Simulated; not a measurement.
# CdO2: properties of a relaxed candidate

Aim: for this structure of CdO2, see whether it has a gap, which orbitals make up the states near it and how charge is shared.

Method: DFT PBE, scalar-relativistic, plane waves, PAW.

2 further runs of the same task are left out: 2 that didn't finish.

## (1) Starting point

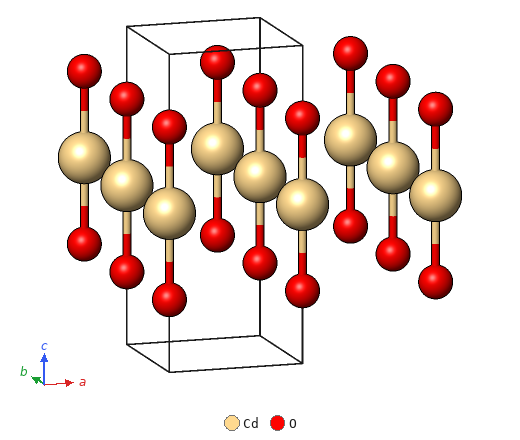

Start, viewed slightly off an axis; cadmium orange, oxygen red. 2×2×1 cells are drawn. Atoms on the faces are drawn again on the opposite ones.

Structure file:

```cif
data_structure
_symmetry_space_group_name_H-M 'P 1'
_symmetry_Int_Tables_number 1
_cell_length_a 3.1238
_cell_length_b 3.1238
_cell_length_c 7.2711
_cell_angle_alpha 90.000
_cell_angle_beta 90.000
_cell_angle_gamma 90.000
_cell_volume 70.95
loop_
_atom_site_label
_atom_site_type_symbol
_atom_site_fract_x
_atom_site_fract_y
_atom_site_fract_z
_atom_site_occupancy
Cd1 Cd 0.00000 0.00000 0.50000 1
O1 O 0.00000 0.00000 0.77141 1
O2 O 0.00000 0.00000 0.22859 1
```

It is the end of an earlier relaxation with the same method, from a generated guess; it needn't be the stable form of this composition. At a tolerance of 0.05 Å it has space group P4/mmm (No. 123); it has 23.65 Å³/atom, an uncorrected energy of +0.88 eV/atom over the elements.

## (2) Static run: bands, density of states and charges

input.yaml reads:

```yaml
crystal:
  lattice:
    - [3.1238154264, 0.0, 0.0]
    - [0.0, 3.1238154264, 0.0]
    - [0.0, 0.0, 7.271056801]
  atoms:
    - { symbol: Cd, position: [0.0, 0.0, 0.5] }
    - { symbol: O, position: [0.0, 0.0, 0.7714083812], spin: 0.99 }
    - { symbol: O, position: [0.0, 0.0, 0.2285916188], spin: 0.99 }
basis:
  ecutwfc: 420
kpoints:
  mp_grid: { grid: [16, 16, 6] }
  band_path:
    path:
      - [[0.0, 0.0, 0.0], [0.0, 0.5, 0.0], [0.5, 0.5, 0.0], [0.0, 0.0, 0.0], [0.0, 0.0, 0.5], [0.0, 0.5, 0.5], [0.5, 0.5, 0.5], [0.0, 0.0, 0.5]]
      - [[0.0, 0.5, 0.0], [0.0, 0.5, 0.5]]
      - [[0.5, 0.5, 0.0], [0.5, 0.5, 0.5]]
    npoints: 14
hamiltonian:
  xc: pbe
scf:
  occupations: { method: gaussian, width: 0.1 }
  n_extra_bands: 7
output:
  forces: true
  stress: true
  eigenvalues: true
  populations: true
  dos: { projected: true, de: 0.02, nscf_kmesh: { grid: [20, 20, 8] } }
  bader: true
  write_density: true
  write_potential: true
  elf: true
  volumetric_format: npy
magnetization:
  spin_polarized: true
checkpoint:
  read: start.run
  write: ck
  compress: false
  write_wavefunctions: false
  write_every: 100000
```

The run is started by

```
> dft run input.yaml --threads 1 --pin off --max-ram 2048MiB --backend cpu --events-out ev --progress --plain --runs-dir out
```

The program printed:

```text
Warning: checkpoint.read: spin seed differs: saved 87b479cafbda…, current b38d15aa74cb…; the loaded state replaces the seed-built initial guess (but the starting_ns of a DFT+U solve that opens without the state's occupation matrices), so the run may converge into the producing seed's basin, or, where the symmetry group that follows from this deck's starting moments and starting_ns does not hold the saved magnetisation, lose that magnetisation at its first build. Where atoms have moved since the state was saved, this difference can also decide whether moments are moved with them. A self-consistent run of this deck without the state starts from its starting moments and, under a DFT+U term, its starting_ns
Warning: RAYON_NUM_THREADS=1 ignored (pool sized by the plan → 1); use --threads N
scf.n_extra_bands = 7 over 16 filled bands (N_el = 32.0): the run solves 23 bands
Engine: dft, aarch64-unknown-linux-gnu
Pseudopotentials: kind: paw
Pseudopotential: Cd, paw, valence charge 20, recommended cutoff 420 eV (normal), Cd.paw
Pseudopotential: O, paw, valence charge 6, recommended cutoff 420 eV (normal), O.paw
Functional definition: PBE
  parameter kappa = 0.804
  parameter beta = 0.06672455060314922
  exchange = pbe_x(kappa = kappa, mu = beta*pi^2/3)
  correlation = pbe_c(beta = beta)
Crystal: 3 atoms, lattice volume = 70.953 Å³
Basis set: ecut = 420 eV, 1385 PW (Γ), exchange–correlation on 48×48×100 points (8 copies of the dense FFT grid, shifted against one another)
Bands: 23, of which v1, the nominal top of the filled ones, is band 16 counted from 1 (15 counted from 0)
Symmetry: 16 space group operations
Space group: P4/mmm (ITA 123), of the structure as read, at distance tolerance 4.1e-5 Å
Magnetic group: BNS 123.339 (UNI 999), of the structure as read, at distance tolerance 4.1e-5 Å
k-points: 180 of 1536
Non-local potential: Cd, projectors of the file, l = 0: 3, l = 1: 2, l = 2: 2, l = 3: 1
Non-local potential: O, projectors of the file, l = 0: 2, l = 1: 2, l = 2: 1
PAW form: soft (Blöchl's): semilocal exchange-correlation on the pseudo side does not see the compensation charge
PAW one-centre angular grid: Cd, 590 points (default); XC on 64 Gauss nodes
PAW one-centre angular grid: O, 110 points (default); XC on 64 Gauss nodes
Initial density: read from a saved state, or passed on in memory by an earlier SCF of this step, an earlier step, the calling program or the single point that the run made first
Stability of the state it starts from, as read at its close in the collinear treatment: not read negative (Ritz values of 1 − χ₀K, real part plus size of imaginary part, from 0.99 to 1.5, by its mixing steps under the symmetry group of the SCF that read it); its run was given moments
Starting moments: Σ|m| = 1.98 μB on 2 of 3 sites; this step starts from the density that it was given
Initial wavefunctions: pseudopotential atomic-orbital guess
Functional: x = pbe(κ = 0.804, μ = 0.2195149727645171), c = pbe(β = 0.06672455060314922)
iter 1 solved again at ethr=1.61e-7 eV; its pass at ethr=3.10e-3 eV (dr2=5.14e-5 eV) is discarded
SCF iter   1: F=—  HF=-9381.740524 eV  |F-HF|=—  |Δ(HF+E_count)|=         —  Δρ=3.01e-7 (↑2.15e-7 ↓3.01e-7)  dr2=7.10e-11  dr2_m=1.23e-11  M=2.000 μB ∫|m|=2.239 μB  β_m=0.30  ethr=1.61e-7  ⟨swp⟩=3.1  Hψ=59933  notcnv=0
eigensolver tolerance schedule: the retry pair's looser diagonalisation over-reported the residual by 724650.18 of it (diagonalisation noise at an unbounded share of the residual, at the tolerance the schedule requests for it); recorded, not acted on — ethr = c·dr2/N_el stays at c = 1.0e-1
preconditioner: auto → none  [metal: Δε(μ)=0.004 eV  Ē_g=14.509 eV  σ=0.100 eV  W_gap=0.03  n_scr=16 (ndim 8)  ℏωp=21.6 eV  f_vac=0.289  D(μ)=1.97/eV (n_scr^D=16)]
SCF iter   2: F=-9381.740523 eV  HF=-9381.740523 eV  |F-HF|=2.18e-11  |Δ(HF+E_count)|=   2.13e-8  Δρ=1.38e-7 (↑1.38e-7 ↓1.23e-7)  dr2=4.46e-11  dr2_m=1.47e-12  M=2.000 μB ∫|m|=2.239 μB  ethr=1.00e-12  ⟨swp⟩=10.2  Hψ=48990  notcnv=0
SCF 1 converged in 2 iterations: F = -9381.740523 eV  dr2 = 4.46e-11
NSCF: frozen V_eff on 129 k-points
NSCF: frozen V_eff on 330 k-points
SCF converged after 2 iterations
Magnetization: 2.0000 μB (17.0000 up, 15.0000 down)
Absolute magnetization: 2.2416 μB (∫|ρ↑−ρ↓|, with the PAW one-centre terms)
Spin contamination: 0.0328 ħ² per cell (⟨S²⟩ above its minimum at these occupations)
Per-site moments (μB) at R_I (Å): [(0.03113207119977996, 0.8140381243387224), (0.8999876998060716, 0.8140381243387224), (0.8999876998060716, 0.8140381243387226)]
Free energy (F): -9381.740523 eV
Harris-Foulkes:  -9381.740523 eV  (|F-HF|=2.18e-11)
Internal energy: -9381.730689 eV  (E = F + TS)
E sigma→0 (E₀):  -9381.735606 eV
Entropy (-TS):   -0.009834 eV (-3.278 meV/atom)
Fermi energy:    1.315212 eV
--- Per-component energies (eV) ---
  E_band       = -703.048768
  E_kinetic    = 840.107414
  E_local      = -6222.088838  (includes V_loc(G=0)·N_el)
  E_nonlocal   = 130.236780
  E_hartree    = 2778.445361
  E_xc         = -319.130760
  E_vxc        = -402.707089  (∫ρ·V_xc dr)
  E_paw        = -4394.926834  (= ΣΔE_a)
  E_vpaw       = -605.492268  (= ΣTr[D̂ρ^β])
  E_aug_tail   = 0.004492  (compensation charges beyond the density's cutoff)
  E_ewald      = -2194.378305
  E_smearing   = -0.009834  (= −TS)
  E_closure    = 0.000000  (closes the sum)
  Σ components = -9381.740523   (vs F -9381.740523, Δ=0.00e0)
--- Forces (eV/Å), atoms counted from 1 ---
  atom   1  Cd     0.00000000     0.00000000     0.00000000
  atom   2  O     -0.00000000     0.00000000    -0.00094156
  atom   3  O      0.00000000     0.00000000     0.00094156
  max |Σ_I F_I| component: 1.08e-19 eV/Å
--- Stress (GPa, compression-positive) ---
        0.022964       0.000000       0.000000
        0.000000       0.022964       0.000000
        0.000000       0.000000       0.010239
  P = ⅓ Tr σ = 0.0187 GPa (0.187 kbar)
--- Band table (eV; the first three rows and the last of 360) ---
  k-point 0 ↑: bands = ["-100.6958", "-61.7711", "-61.7711", "-61.6835", "-16.3431", "-15.8970", "-7.1640", "-6.9545", "-6.4318", "-6.4318", "-6.2306", "-3.2346", "-0.8519", "-0.3495", "-0.3495", "0.0559", "0.0559", "3.1650", "8.0376", "10.1824", "13.3997", "13.3997", "15.0275"]
  k-point 1 ↑: bands = ["-100.6958", "-61.7711", "-61.7711", "-61.6836", "-16.3366", "-15.9047", "-7.1641", "-6.9476", "-6.4319", "-6.4319", "-6.2306", "-3.2053", "-0.9437", "-0.3437", "-0.3437", "0.0498", "0.0498", "3.2668", "7.8749", "10.4672", "13.4016", "13.4016", "14.2494"]
  k-point 2 ↑: bands = ["-100.6958", "-61.7711", "-61.7711", "-61.6836", "-16.3229", "-15.9210", "-7.1641", "-6.9338", "-6.4320", "-6.4320", "-6.2306", "-3.1407", "-1.1250", "-0.3319", "-0.3319", "0.0371", "0.0371", "3.4696", "7.5962", "11.1292", "13.2051", "13.4056", "13.4056"]
  k-point 179 ↓: bands = ["-100.6591", "-61.7626", "-61.7626", "-61.6344", "-14.4383", "-13.9027", "-6.9690", "-6.7099", "-6.7099", "-6.1326", "-5.9551", "0.0033", "0.3316", "0.3316", "0.6862", "1.1025", "1.1025", "6.0714", "6.0714", "9.1707", "9.9100", "12.1438", "16.4553"]
--- Löwdin populations: 3 sites ---
  site symbol       q [e]    m [muB]
     0     Cd     18.7910    -0.0293
     1      O      6.4927     1.0488
     2      O      6.4927     1.0488
  spilling = 0.006987 (of n_electrons = 32.000000)
--- Bader charges: 3 sites ---
  site symbol  charge [e]  shift [e]    m [muB]
     0     Cd      0.8555     0.0032    -0.0752
     1      O     -0.4277     0.0016     1.0376
     2      O     -0.4277     0.0016     1.0376
  estimated error of the sums over rays = 7.8e-5 e
```

Wall time 77 s (1 thread of Arm Neoverse V1, shared host); peak memory 0.67 GiB.

start.run is the saved state of the run that this one goes on from.

By site:

| atom | moment in the atom's sphere (μB) | Löwdin electrons | Bader charge (e) | Bader volume (Å³) |
| --- | --- | --- | --- | --- |
| Cd1 | 0.03 | 18.79 | +0.86 | 22.1 |
| O2 | 0.90 | 6.49 | -0.43 | 20.4 |
| O3 | 0.90 | 6.49 | -0.43 | 20.4 |

The Löwdin counts miss 0.22 of the 32 electrons, which the atomic orbitals do not span, so they are no charges.

From bands.tsv, the levels nearest the Fermi level at the path's corners, in eV from the Fermi level:

```tsv
point	band 13 dn	band 17 up	band 14 dn	band 15 dn	band 16 dn	band 17 dn	band 18 up	band 18 dn
Γ	-1.49	-1.26	0.41	0.41	0.84	0.84	1.85	2.28
X	-1.82	-1.17	-1.23	-0.46	0.57	0.96	2.04	2.37
M	-1.04	-1.36	-1.02	-0.85	-0.14	-0.14	4.62	4.72
Γ	-1.49	-1.26	0.41	0.41	0.84	0.84	1.85	2.28
Z	-1.89	-1.28	0.44	0.44	0.80	0.80	2.26	2.73
R	-1.76	-1.19	-1.56	-0.57	0.60	0.93	2.07	2.42
A	-0.98	-1.16	-0.98	-0.63	-0.21	-0.21	4.63	4.76
Z	-1.89	-1.28	0.44	0.44	0.80	0.80	2.26	2.73
X	-1.82	-1.17	-1.23	-0.46	0.57	0.96	2.04	2.37
R	-1.76	-1.19	-1.56	-0.57	0.60	0.93	2.07	2.42
M	-1.04	-1.36	-1.02	-0.85	-0.14	-0.14	4.62	4.72
A	-0.98	-1.16	-0.98	-0.63	-0.21	-0.21	4.63	4.76
```

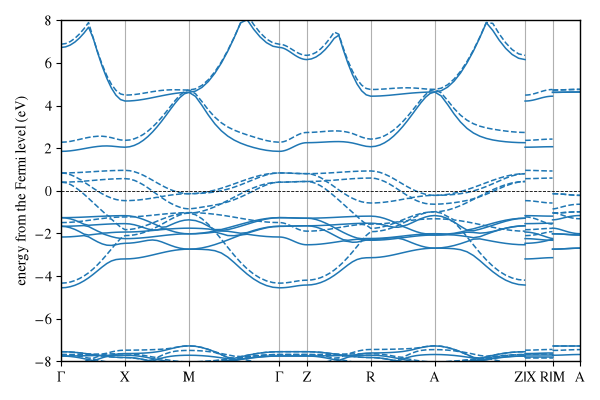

Bands along the path. Spin down is dashed. Deeper bands lie below the window drawn.

Counts of states by energy window (eV from the Fermi level), total and by projection:

```
from  to  total  Cd 5s  Cd 4d  O 2p
  -8  -7   6.48   0.02   6.12  0.23
  -7  -6   0.00   0.00   0.00  0.00
  -6  -5   0.00   0.00   0.00  0.00
  -5  -4   0.23   0.11   0.00  0.09
  -4  -3   0.88   0.30   0.01  0.50
  -3  -2   2.85   0.24   0.08  2.45
  -2  -1   4.41   0.11   0.10  4.09
  -1   0   1.65   0.01   0.04  1.55
   0   1   1.98   0.00   0.03  1.93
   1   2   0.03   0.01   0.00  0.02
   2   3   1.49   0.38   0.07  0.54
   3   4   0.39   0.07   0.01  0.08
   4   5   0.70   0.24   0.02  0.13
   5   6   0.52   0.09   0.01  0.06
```

A further 15 or so states lie below the table's range.

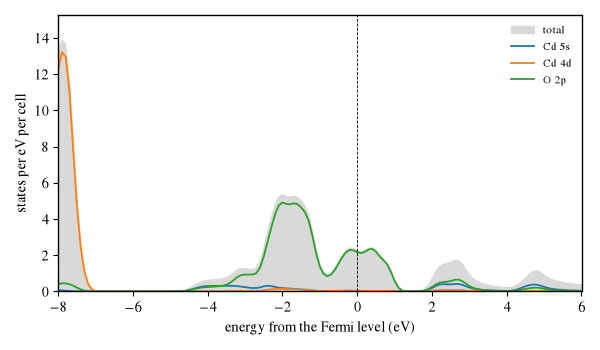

Total and projected density of states, smoothed over about 0.40 eV.

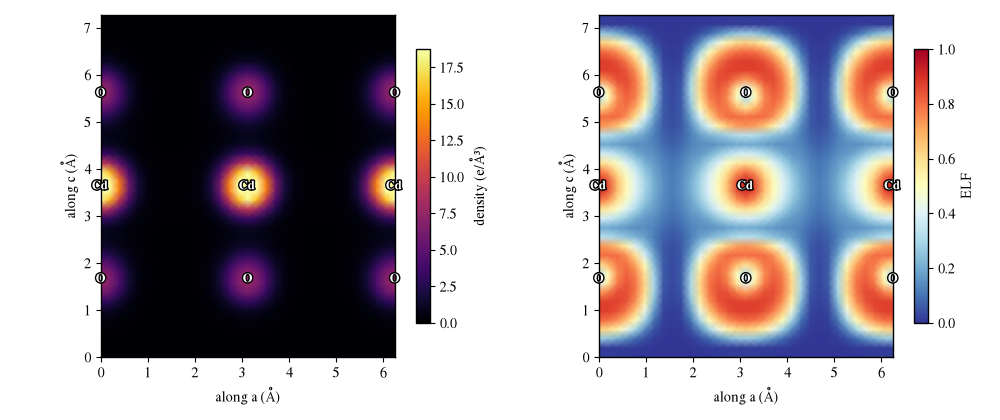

Density (left) and ELF (right) in a lattice plane of the grid's cell (edges 3.12 and 7.27 Å, at 0.000 of the third edge), which holds Cd and O. Only atoms in the plane are labelled; the density scale stops at 18.75 e/Å³. Both are smooth fields of the valence electrons: close to the nuclei they are not physical.

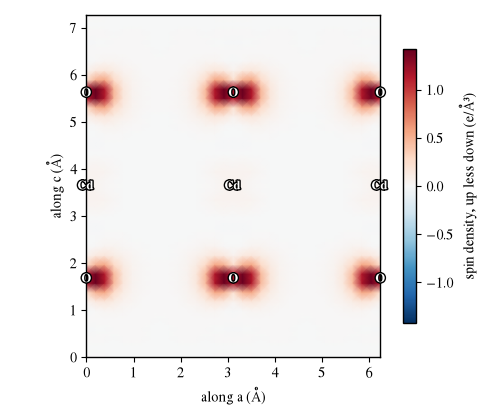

Spin density in a lattice plane of the grid's cell (edges 3.12 and 7.27 Å, at 0.000 of the third edge), which holds Cd and O.

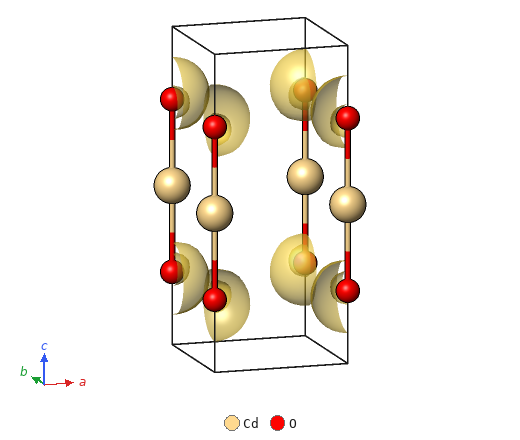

Surface of ELF = 0.75, drawn in one cell.

Maxima of ELF outside the ion cores: 0.88 beside O, off the lines to its neighbours, 0.7 Å from O; 0.81 in the shell around O, 0.6 Å from O.

## (3) Summary of results

| quantity | value |
| --- | --- |
| gap | none (metal) |
| states at the Fermi level | 2.17 per eV per cell |
| Bader charges | Cd +0.86, O -0.43 e |

In words: There is no gap at this level. Of the projected weight within 0.25 eV of the Fermi level, the largest part is O 2p (98 %). Bader charges reach 0.9 e, so charge transfer in this metal is moderate. Other magnetic orders were not searched.
